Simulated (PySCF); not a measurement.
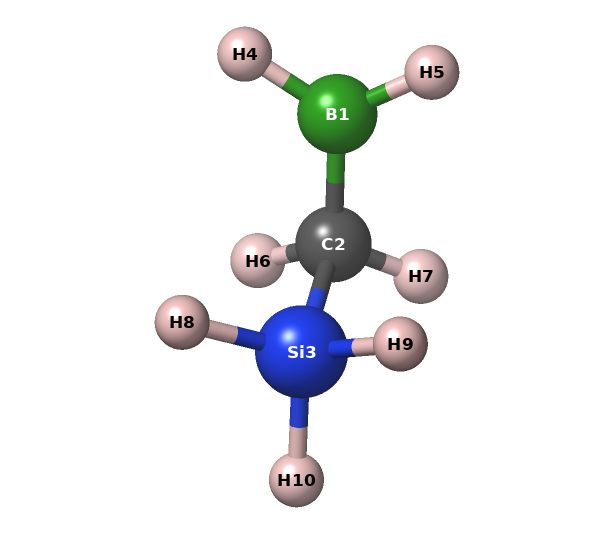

Computed geometry: PBE0-D3(BJ)/def2-SVP optimisation. No frequency run is at hand to confirm it as a minimum. Method: B3LYP/pcJ-1 indirect spin-spin coupling, non-relativistic, gas phase (PySCF 2.14.0). Isotopes: 11B, 13C, 1H, 29Si.

Give the spin–spin coupling constants of these pairs, with the number of bonds between them: B1/H4, B1/H5, C2/Si3, B1/H8.

```json
{"pair": "B1, H4", "bonds apart": "1", "J (Hz)": "135.7"}
{"pair": "B1, H5", "bonds apart": "1", "J (Hz)": "135.5"}
{"pair": "C2, Si3", "bonds apart": "1", "J (Hz)": "−21.7"}
{"pair": "B1, H8", "bonds apart": "3", "J (Hz)": "1.1"}
```

The B3LYP/pcJ-1 indirect spin-spin coupling run behind this (10 atoms in its input) took 11 s of wall time on one thread (processor not recorded).
